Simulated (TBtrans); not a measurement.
# Eigenchannels: Ag chain with one Cl atom in line

The transmission of an Ag chain with one Cl atom in line is taken apart here into eigenchannels, independent ways through the junction (LDA in SIESTA and TBtrans, DZP basis). They are numbered by size at each energy, so that one number can stand for different waves at different energies. Both spins are treated alike.

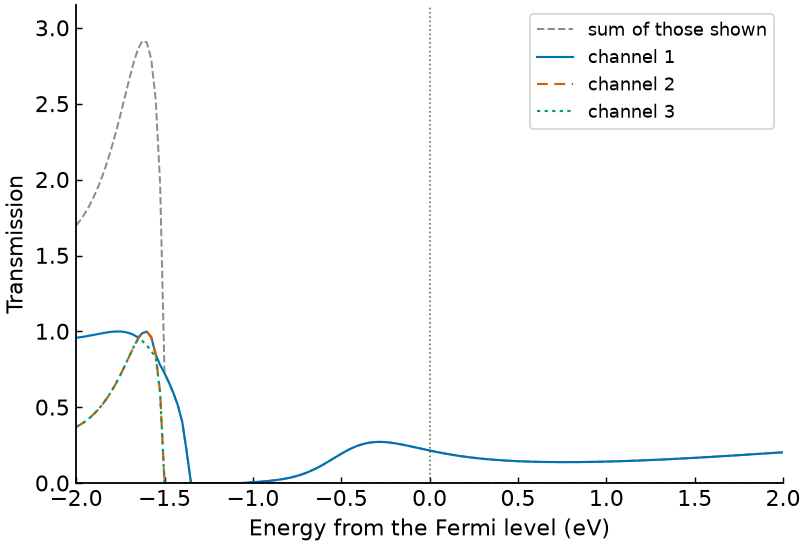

At the Fermi level channel 1, channel 2 and channel 3 pass 0.22, 0.00 and 0.00 of an electron wave for each spin; at low temperature practically all the current takes one of them. In this window channel 2 passes more than a tenth only up to −1.52 eV. The leads are straight, evenly spaced chains, which a free chain of such atoms needn't be.

Values given without a source come from calculations.

The run (TBtrans, transmission, LDA, Ag10Cl, 11 atoms, k-mesh 1×1×2, basis DZP, transverse mesh 1×1) took 1.5 s on 4 MPI ranks of Arm Neoverse V2, shared host. The earlier runs whose files it reads are not counted.
